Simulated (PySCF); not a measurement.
# C₇H₈P (charge −1): what the fields show

```xyz
16

C     2.6867   -0.0140    0.2488
C     1.3996   -0.3816    0.2518
C     0.2606    0.4243   -0.0747
C     0.2986    1.7742   -0.4319
P    -1.2556    2.4498   -0.7785
C    -1.9850    0.8916   -0.4394
C    -1.0728   -0.0692   -0.0827
C    -1.4581   -1.4812    0.2534
H     2.9995    0.9827   -0.0137
H     3.4766   -0.7036    0.5107
H     1.1757   -1.4098    0.5271
H     1.2026    2.3626   -0.4907
H    -3.0521    0.7237   -0.5128
H    -1.1676   -1.7397    1.2756
H    -0.9781   -2.1958   -0.4210
H    -2.5381   -1.6049    0.1665
```

Geometry: GFN2-xTB.

The calculation used PySCF, PBE0/pcSseg-1, SCF density, gas phase, non-relativistic.

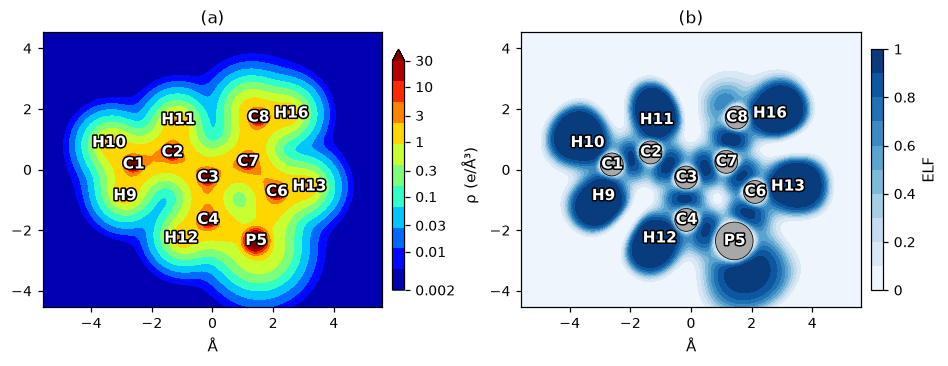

Figure 1. (a) electron density; (b) ELF on the plane of atoms C6, C7 and C8. Grey discs cover the atomic cores in the ELF map.

> What do the fields say about this system?

The section cuts through C, P and H sites.
C–C (1.34 Å): ρ at the midpoint is about 2.2 e/Å³; the ELF peaks at about 0.95 between the atoms: a short, multiple covalent bond.
C–P (1.73 Å): ρ is about 1.3 e/Å³ halfway; the ELF peaks at about 0.95 between the atoms (localised, covalent bonding).
C–H (1.08 Å): ρ at the midpoint is about 2 e/Å³; the ELF climbs to about 1 towards the hydrogen, as it does in any bond to H (an ordinary covalent bond to hydrogen).
C–C (1.40 Å): the density is about 2 e/Å³ at the midpoint; the ELF peaks at about 0.95 between the atoms: a covalent bond.
C–C (1.50 Å): ρ is about 1.7 e/Å³ halfway; the ELF peaks at about 0.95 between the atoms; a shared electron pair.
The ELF also peaks beside P5, away from the bonds: lone-pair regions.

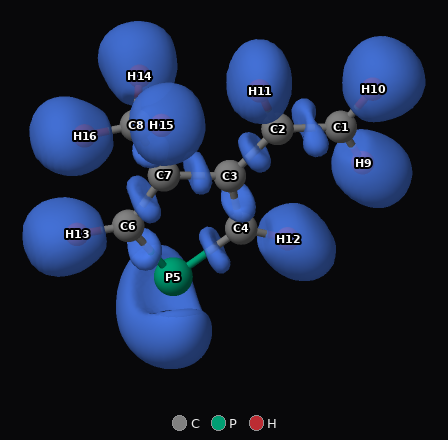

Figure 2. Isosurface of the electron localisation function at 0.85 (blue), seen at an oblique angle. Core shells and regions of very low density are left out.

> Describe the localisation domains.

The ELF exceeds this value in six regions between bonded C–C atoms (shared pairs), two regions between bonded C–P atoms (shared pairs), eight regions around hydrogen nuclei and one lobe on P, pointing away from the bonds (lone pairs).

Run time: the PBE0/pcSseg-1 NMR shielding run behind this (16 atoms in its input) needed 28 s of wall time on one thread of Arm Neoverse V2, with a peak memory of 0.88 GiB. The host was shared with other jobs, which can slow a run.
